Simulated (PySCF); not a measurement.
System: C4H9FSi.

Input

```
{"job": {"kind": "uv", "xc": "B3LYP", "basis": "def2-SVPD", "nstates": 8, "ntriplets": 3}, "charge": 0, "multiplicity": 1}
C     -1.305752     0.898433     0.195779
C     -0.064556     0.049991     0.025331
Si     1.399120     0.892739    -0.824607
C      0.214149    -0.968387     1.108436
C     -0.266196    -1.414631    -0.229254
F     -1.540149    -1.901412    -0.323029
H     -1.102762     1.733689     0.864094
H     -1.626258     1.298694    -0.764552
H     -2.125823     0.314481     0.609622
H      1.808192     2.039761    -0.012922
H      2.497871    -0.070234    -0.923108
H      0.985761     1.325298    -2.159595
H      1.233056    -1.190890     1.387605
H     -0.490246    -1.031816     1.925147
H      0.379180    -1.967727    -0.900858
```

Command:

```sh
OMP_NUM_THREADS=1 python probes_run.py task.json out
```

Geometry: GFN2-xTB.

These are results of B3LYP/def2-SVPD, SCF density, gas phase in PySCF, not measurements.

Q: Predict the electron density and electron localisation function between the atoms.

A: C–F (1.37 Å): the density is about 2.1 e/Å³ at the midpoint, with its minimum of 1.6 e/Å³ about 0.5 Å from C; the ELF peaks at about 0.85 between the atoms, as expected for a shared but strongly polarised pair.
C–C (1.51 Å): the density is about 1.7 e/Å³ at the midpoint; the ELF peaks at about 0.95 between the atoms: a covalent bond.

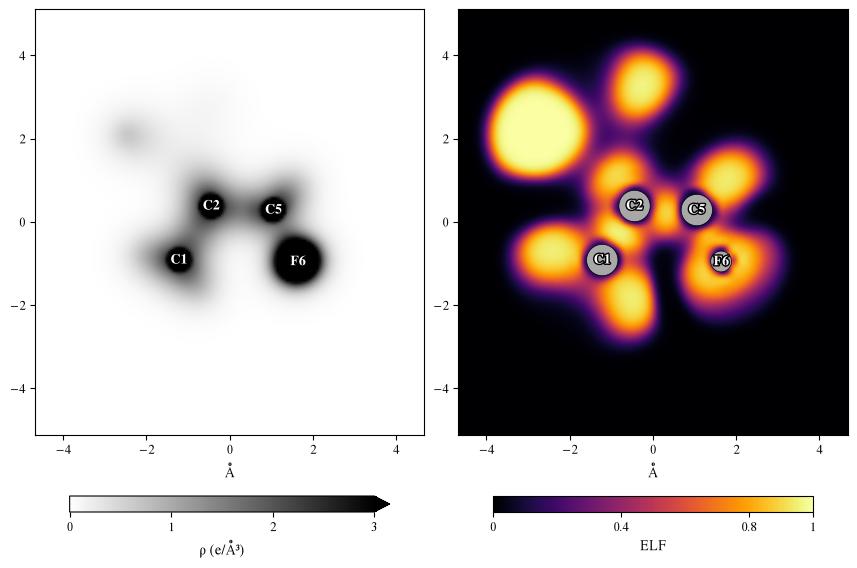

Computed electron density and electron localisation function on the plane of atoms C2, C5 and F6, in this order. Grey discs cover the atomic cores in the ELF map. 

Run time: the TDDFT B3LYP/def2-SVPD run behind this (15 atoms in its input) needed 57 s (wall time) on one thread of Arm Neoverse N1, with a peak memory of 0.8 GiB. The host was shared with other jobs, which can slow a run.
